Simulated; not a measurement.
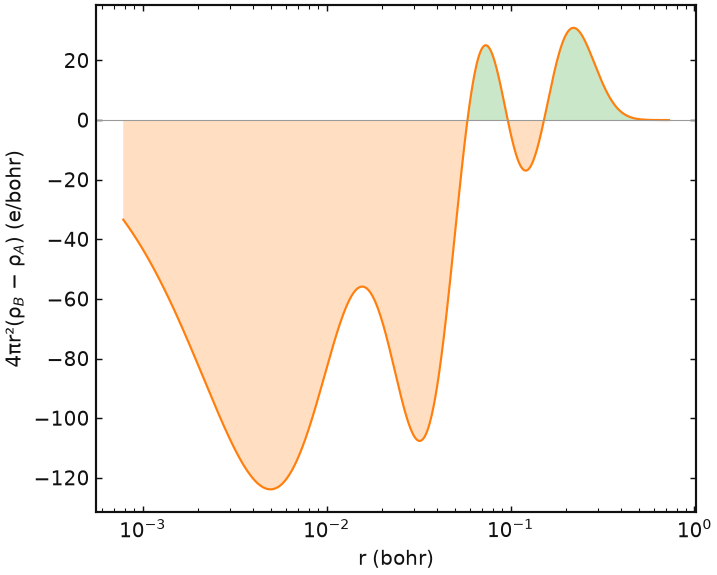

Two nuclei with the same 16 electrons, [Ne] 3s2 3p4 (3p1/2: 2, 3p3/2: 2), were computed: Gd⁴⁸⁺; Rf⁸⁸⁺. Level of theory: Dirac Kohn-Sham, PBEsol, spin-unpolarised, spherical densities, point nucleus. Computed with the in-house radial solver.

The plot shows the radial density of run B less that of run A; on the logarithmic r axis, areas aren't charges.

Assign A and B and describe the change of the density.

A is Rf⁸⁸⁺; B is Gd⁴⁸⁺. B holds 4.9 electrons more than A where the difference is positive (most at r = 0.22 bohr) and 4.9 electrons fewer where it is negative (most at r = 0.0050 bohr), with no net change. The larger nuclear charge draws every shell in.

Time and hardware: two timed runs behind this needed 0.08 s of wall time each, on one thread of Arm Neoverse N1. The hosts were shared, so the times are rough.
